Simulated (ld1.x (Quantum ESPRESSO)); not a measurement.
# Dy: an RRKJ potential and its near relatives, part 2 of 3

One potential is built and tested. Then a few of its settings are changed, to learn what that costs or gains.

ld1.x (Quantum ESPRESSO) 7.5; first potential PBEsol, scalar-relativistic. Step numbers count through all parts.

## 5. Plane-wave convergence, by spherical Bessel functions

A separate test, outside the generator: the pseudo-atom's Hamiltonian at the reference potential is diagonalised in spherical Bessel functions j_l(qr) that vanish at 20 bohr, with q² up to the cutoff.

All-electron valence levels (Ry): 5p -1.8115, 6p -0.0824, 5d -0.0651, 4f -0.1793, 6s -0.2620. The lowest levels of each channel (Ry) by cutoff; the last column sums, over occupied levels, occupation times the distance from the level at 400 Ry. A positive value at high cutoff is not a bound level.

```
cutoff (Ry)     p #1     p #2     d #1     f #1     s #1  Σ f·Δε (mRy)
          8  -1.6804  -0.0671  -0.0537   0.0828  -0.2617        3418.5
         25  -1.8105  -0.0681  -0.0650   0.0828  -0.2620        2625.9
         50  -1.8115  -0.0681  -0.0650   0.0828  -0.2620        2620.2
        100  -1.8115  -0.0681  -0.0650   0.0828  -0.2620        2620.0
        180  -1.8115  -0.0681  -0.0650   0.0828  -0.2620        2619.7
        400  -1.8115  -0.0681  -0.0650  -0.1792  -0.2620           0.0
```

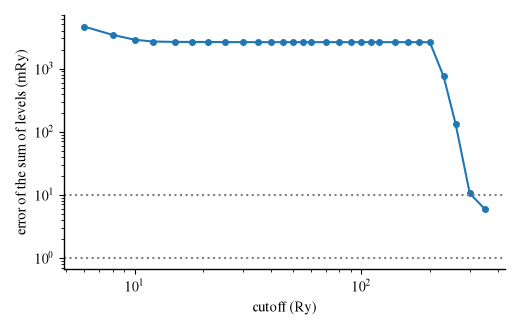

Occupation-weighted error of the valence levels against the cutoff; the dotted lines mark 10 and 1 mRy.

The sum stays within 10 mRy only somewhere over 300 Ry and within 1 mRy only somewhere over 300 Ry. The sum leaves out empty levels, which can need more. Ghost test: no level below the all-electron spectrum of its channel (p, d, f, s tested).

## 6. Variant: fully relativistic; reference 4f10 5p6 5d0 6s1.5 6p0; waves 5d (bound, empty): rc 3.55 …

In full, the change is: fully relativistic; reference 4f10 5p6 5d0 6s1.5 6p0; waves 5d (bound, empty): rc 3.55 bohr.

Dy.in reads:

```
 &input
   title='Dy', zed=66., rel=2, dft='PBESOL', iswitch=3,
   config='[Xe] 4f10 5d0 6s1.5 6p0', rel_dist='average',
   nld=7, rlderiv=4.00, eminld=-4.0, emaxld=5.0, deld=0.02
 /
 &inputp
   pseudotype=2, tm=.false., rho0=0.005, lloc=0,
   nlcc=.true., rcore=0.40,
   file_pseudopw='Dy.UPF', file_wfcaegen='ae.wfc', file_wfcncgen='nc.wfc', file_beta='beta', file_chi='chi'
 /
4
5P  2  1   6.00   0.00  2.15  2.15  0.0
5D  3  2   0.00   0.00  3.55  3.55  0.0
4F  4  3  10.00   0.00  0.85  0.85  0.0
6S  1  0   1.50   0.00  3.70  3.70  0.0
 &test
   configts(1)='4f10 5p6 5d0 6s1.5 6p0'
 /
```

Started as:

```bash
$ ld1.x < Dy.in > Dy.out
```

What the program wrote to Dy.out (without the banner and most projector matrices):

```text
     Program LD1 v.7.5
     --------------------------- All-electron run ----------------------------

     Dy
     dirac relativistic calculation

     atomic number is 66.00
     dft =PBESOL   lsd =0 sic =0 latt =0  beta=0.20 tr2=1.0E-14
     Exchange-correlation= PBESOL
                           (   1   4  10   8   0   0   0)
     mesh =1265 r(mesh) = 100.51885 a.u. xmin = -7.00 dx = 0.01250
     1 Ry =  13.60569312 eV, c = 137.03599908

     n l j   nl                  e(Ry)          e(Ha)          e(eV)
     Spin orbit split results
     1 0 0.5 1S 1( 2.00)     -3938.3582     -1969.1791    -53584.0927
     2 0 0.5 2S 1( 2.00)      -655.6828      -327.8414     -8921.0196
     2 1 0.5 2P 1( 2.00)      -623.6199      -311.8099     -8484.7808
     2 1 1.5 2P 1( 4.00)      -564.8381      -282.4191     -7685.0140
     3 0 0.5 3S 1( 2.00)      -146.1026       -73.0513     -1987.8278
     3 1 0.5 3P 1( 2.00)      -132.1203       -66.0602     -1797.5887
     3 1 1.5 3P 1( 4.00)      -119.9148       -59.9574     -1631.5243
     4 0 0.5 4S 1( 2.00)       -29.0583       -14.5291      -395.3581
     4 1 0.5 4P 1( 2.00)       -23.5460       -11.7730      -320.3591
     4 1 1.5 4P 1( 4.00)       -20.8132       -10.4066      -283.1775
     3 2 1.5 3D 1( 4.00)       -95.8804       -47.9402     -1304.5196
     3 2 2.5 3D 1( 6.00)       -93.2144       -46.6072     -1268.2460
     5 0 0.5 5S 1( 2.00)        -3.8199        -1.9099       -51.9722
     5 1 0.5 5P 1( 2.00)        -2.3378        -1.1689       -31.8075
     5 1 1.5 5P 1( 4.00)        -1.9920        -0.9960       -27.1024
     4 2 1.5 4D 1( 4.00)       -11.7384        -5.8692      -159.7086
     4 2 2.5 4D 1( 6.00)       -11.2436        -5.6218      -152.9771
     4 3 2.5 4F 1( 4.29)        -0.4931        -0.2465        -6.7088
     4 3 3.5 4F 1( 5.71)        -0.4285        -0.2143        -5.8304
     5 2 1.5 5D 1( 0.00)        -0.2969        -0.1485        -4.0399
     5 2 2.5 5D 1( 0.00)        -0.2800        -0.1400        -3.8094
     6 0 0.5 6S 1( 1.50)        -0.4579        -0.2290        -6.2304
     6 1 0.5 6P 1( 0.00)        -0.2503        -0.1252        -3.4055
     6 1 1.5 6P 1( 0.00)        -0.2276        -0.1138        -3.0972
     Averaged results
     1 0     1S 1( 2.00)     -3938.3582     -1969.1791    -53584.0927
     2 0     2S 1( 2.00)      -655.6828      -327.8414     -8921.0196
     2 1     2P 1( 6.00)      -584.4320      -292.2160     -7951.6029
     3 0     3S 1( 2.00)      -146.1026       -73.0513     -1987.8278
     3 1     3P 1( 6.00)      -123.9833       -61.9917     -1686.8791
     4 0     4S 1( 2.00)       -29.0583       -14.5291      -395.3581
     4 1     4P 1( 6.00)       -21.7241       -10.8620      -295.5714
     3 2     3D 1(10.00)       -94.2808       -47.1404     -1282.7554
     5 0     5S 1( 2.00)        -3.8199        -1.9099       -51.9722
     5 1     5P 1( 6.00)        -2.1073        -1.0536       -28.6708
     4 2     4D 1(10.00)       -11.4415        -5.7208      -155.6697
     4 3     4F 1(10.00)        -0.4562        -0.2281        -6.2068
     5 2     5D 1( 0.00)        -0.2868        -0.1434        -3.9016
     6 0     6S 1( 1.50)        -0.4579        -0.2290        -6.2304
     6 1     6P 1( 0.00)        -0.2352        -0.1176        -3.2000

     final scf error:  4.2E-15 reached in  34 iterations

     Etot =  -24328.235301 Ry,  -12164.117650 Ha, -331002.503723 eV

     Ekin =   26689.102708 Ry,   13344.551354 Ha,  363123.741177 eV
     Encl =  -59987.652324 Ry,  -29993.826162 Ha, -816173.588689 eV
     Eh   =    9490.949582 Ry,    4745.474791 Ha,  129130.947464 eV
     Exc  =    -520.635267 Ry,    -260.317634 Ha,   -7083.603675 eV

     normalization and overlap integrals

     s(1S/1S) =  1.000000  <r> =   0.0211  <r2> =    0.0006  r(max) =   0.0134
     s(2S/2S) =  1.000000  <r> =   0.0892  <r2> =    0.0095  r(max) =   0.0760
     s(2P/2P) =  1.000000  <r> =   0.0744  <r2> =    0.0068  r(max) =   0.0577
     s(2P/2P) =  1.000000  <r> =   0.0814  <r2> =    0.0081  r(max) =   0.0638
     s(3S/3S) =  1.000000  <r> =   0.2342  <r2> =    0.0628  r(max) =   0.2145
     s(3P/3P) =  1.000000  <r> =   0.2238  <r2> =    0.0583  r(max) =   0.2040
     s(3P/3P) =  1.000000  <r> =   0.2372  <r2> =    0.0653  r(max) =   0.2145
     s(4S/4S) =  1.000000  <r> =   0.5300  <r2> =    0.3173  r(max) =   0.4955
     s(4P/4P) =  1.000000  <r> =   0.5404  <r2> =    0.3327  r(max) =   0.4955
     s(4P/4P) =  1.000000  <r> =   0.5712  <r2> =    0.3714  r(max) =   0.5275
     s(3D/3D) =  1.000000  <r> =   0.2097  <r2> =    0.0517  r(max) =   0.1712
     s(3D/3D) =  1.000000  <r> =   0.2138  <r2> =    0.0537  r(max) =   0.1734
     s(5S/5S) =  1.000000  <r> =   1.3018  <r2> =    1.9102  r(max) =   1.1593
     s(5P/5P) =  1.000000  <r> =   1.4717  <r2> =    2.4683  r(max) =   1.2653
     s(5P/5P) =  1.000000  <r> =   1.5796  <r2> =    2.8475  r(max) =   1.3470
     s(4D/4D) =  1.000000  <r> =   0.6037  <r2> =    0.4235  r(max) =   0.5275
     s(4D/4D) =  1.000000  <r> =   0.6146  <r2> =    0.4388  r(max) =   0.5408
     s(4F/4F) =  1.000000  <r> =   0.8672  <r2> =    1.0415  r(max) =   0.5341
     s(4F/4F) =  1.000000  <r> =   0.8887  <r2> =    1.1076  r(max) =   0.5408
     s(5D/5D) =  1.000000  <r> =   2.9734  <r2> =   10.9473  r(max) =   2.0094
     s(5D/5D) =  1.000000  <r> =   3.0878  <r2> =   11.8059  r(max) =   2.0862
     s(6S/6S) =  1.000000  <r> =   3.8834  <r2> =   17.0509  r(max) =   3.3546
     s(6P/6P) =  1.000000  <r> =   4.9924  <r2> =   28.3351  r(max) =   4.2539
     s(6P/6P) =  1.000000  <r> =   5.2941  <r2> =   31.8263  r(max) =   4.5283

     ------------------------ End of All-electron run ------------------------

     --------------------- Generating NC pseudopotential ---------------------

      Generating local pot.: lloc=0, matching radius rcloc =   3.7000

      Computing core charge for nlcc:

       r > 0.40 : true rho core
       r < 0.40 : rho core = a sin(br)/r    a=  95.35  b=   4.36

      Integrated core pseudo-charge :  24.20

     Fully relativistic calculation: |psi|^2

     Wfc 5P LC norm =  0.99978126 SC norm =  0.00021874 missing  0.00000000

     Wfc 5P LC norm =  0.99980937 SC norm =  0.00019061 missing  0.00000002

     Wfc 5D LC norm =  0.99994371 SC norm =  0.00005627 missing  0.00000002

     Wfc 5D LC norm =  0.99994804 SC norm =  0.00005005 missing  0.00000191

     Wfc 4F LC norm =  0.99942975 SC norm =  0.00057025 missing  0.00000000

     Wfc 4F LC norm =  0.99944469 SC norm =  0.00055528 missing  0.00000004

      Wfc   5P  rcut= 2.139  Estimated cut-off energy=       39.96 Ry
      This function has    0 nodes for 0 < r <    2.139

      Wfc   5P  rcut= 2.139  Estimated cut-off energy=       39.69 Ry
      This function has    0 nodes for 0 < r <    2.139

      Wfc   5D  rcut= 3.527  Estimated cut-off energy=       18.78 Ry
      This function has    0 nodes for 0 < r <    3.527

      Wfc   5D  rcut= 3.527  Estimated cut-off energy=       18.75 Ry
      This function has    0 nodes for 0 < r <    3.527

      Wfc   4F  rcut= 0.848  Estimated cut-off energy=      409.40 Ry
      This function has    0 nodes for 0 < r <    0.848

      Wfc   4F  rcut= 0.848  Estimated cut-off energy=      409.25 Ry
      This function has    0 nodes for 0 < r <    0.848

     ------------------- End of pseudopotential generation -------------------

     [... the all-electron block is printed once more ...]


     Computing logarithmic derivative in   4.02134

       Warning: n=4, l=3 expected 0 nodes, found 1
       Setting wfc to zero for this iteration
       (This warning will only be printed once per wavefunction)

       Warning: n=2, l=1 expected 0 nodes, found 1
       Setting wfc to zero for this iteration
       (This warning will only be printed once per wavefunction)

     Computing logarithmic derivative in   4.02134
     Computing the partial wave expansion
       no projector for channel:   0
     R is outside the sphere for l=    1 j= 0.50
     R is outside the sphere for l=    1 j= 1.50
     R is outside the sphere for l=    2 j= 1.50
     R is outside the sphere for l=    2 j= 2.50
     R is outside the sphere for l=    3 j= 2.50
     R is outside the sphere for l=    3 j= 3.50

     ---------------------- Testing the pseudopotential ----------------------

     Dy
     dirac relativistic calculation

     atomic number is 66.00   valence charge is 18.00
     dft =PBESOL   lsd =0 sic =0 latt =0  beta=0.20 tr2=1.0E-14
     mesh =1265 r(mesh) = 100.51885 xmin = -7.00 dx = 0.01250

     n l  j  nl             e AE (Ry)       e PS (Ry)    De AE-PS (Ry)
     4 3 2.5 4F   1( 4.29)       -0.49309       -0.49309       -0.00000
     4 3 3.5 4F   1( 5.71)       -0.42853       -0.42853       -0.00000
     2 1 0.5 5P   1( 2.00)       -2.33781       -2.33781       -0.00000
     2 1 1.5 5P   1( 4.00)       -1.99199       -1.99199       -0.00000
     3 2 1.5 5D   1( 0.00)       -0.29692       -0.29692       -0.00000
     3 2 2.5 5D   1( 0.00)       -0.27998       -0.27998        0.00000
     1 0 0.5 6S   1( 1.50)       -0.45793       -0.45793        0.00000
     3 1 0.5 6P   1( 0.00)       -0.25030       -0.21730       -0.03300  !
     3 1 1.5 6P   1( 0.00)       -0.22764       -0.20513       -0.02251  !

     eps = 5.3E-15  iter = 23

     Etot =  -24328.235301 Ry,  -12164.117650 Ha, -331002.503723 eV
     Etotps =  -317.385875 Ry,    -158.692937 Ha,   -4318.254810 eV

     Ekin =     368.148399 Ry,     184.074200 Ha,    5008.914143 eV
     Encl =    -394.810110 Ry,    -197.405055 Ha,   -5371.665194 eV
     Ehrt =     224.832891 Ry,     112.416445 Ha,    3059.007314 eV
     Ecxc =    -120.531914 Ry,     -60.265957 Ha,   -1639.920235 eV
     (Ecc =     -78.381019 Ry,     -39.190510 Ha,   -1066.428097 eV)
     Epseu=    -395.025141 Ry,    -197.512570 Ha,   -5374.590838 eV

     ---------------------- End of pseudopotential test ----------------------
```

Run time: 5.8 s. Hardware: 1 thread, shared host. (Generation and the later configuration tests together.)

The new file went through the configuration test as well (its log is not shown).

Dy.test.in reads:

```
 &input
   title='Dy', zed=66., rel=2, dft='PBESOL', iswitch=2,
   config='[Xe] 4f10 5d0 6s1.5 6p0', rel_dist='average'
 /
 &test
   file_pseudo='Dy.UPF', nconf=8,
   configts(1)='4f10 5p6 5d0 6s1.5 6p0',
   configts(2)='4f10 5p6 5d0 6s2 6p0',
   configts(3)='4f10 5p6 5d0 6s1 6p0',
   configts(4)='4f10 5p6 5d0 6s0 6p0',
   configts(5)='4f8 5p6 5d0 6s0 6p0',
   configts(6)='4f9 5p6 5d0 6s2 6p0',
   configts(7)='4f10 5p5 5d0 6s2 6p0',
   configts(8)='4f10 5p6 5d0 6s0 6p2'
 /
```

1 test gave no usable energy difference (4f10 5p6 5d0 6s2 6p0).

Excitation and ionisation energies from 4f10 5p6 5d0 6s1.5 6p0, with the error of the potential. The frozen-core shift comes from a second all-electron run, not shown, with the core orbitals held at their reference shape; it is that run's ΔE less the relaxed one.

| valence configuration | charge | ΔE all-electron (eV) | error AE − PS (meV) | frozen-core shift (meV) |
| --- | --- | --- | --- | --- |
| 4f10 5p6 5d0 6s1 6p0 | +1 | 3.762 | -0.4 | +0.2 |
| 4f10 5p6 5d0 6s0 6p0 | +2 | 15.318 | -20 | +1.7 |
| 4f8 5p6 5d0 6s0 6p0 | +4 | 85.576 | -5488 | +1157 |
| 4f9 5p6 5d0 6s2 6p0 | +1 | 7.710 | -1322 | +174 |
| 4f10 5p5 5d0 6s2 6p0 | +1 | 28.395 | -157 | +31 |
| 4f10 5p6 5d0 6s0 6p2 | 0 | 3.012 | -671 | +0.6 |

With this change the loose cutoff stays at over 300 Ry, the largest error in the tests that it solved is -5488 meV (4f8 5p6 5d0 6s0 6p0), there is no bound ghost and the phase difference near zero goes from 0.52 to 0.66 rad.

(Continued in part 3 of 3.)
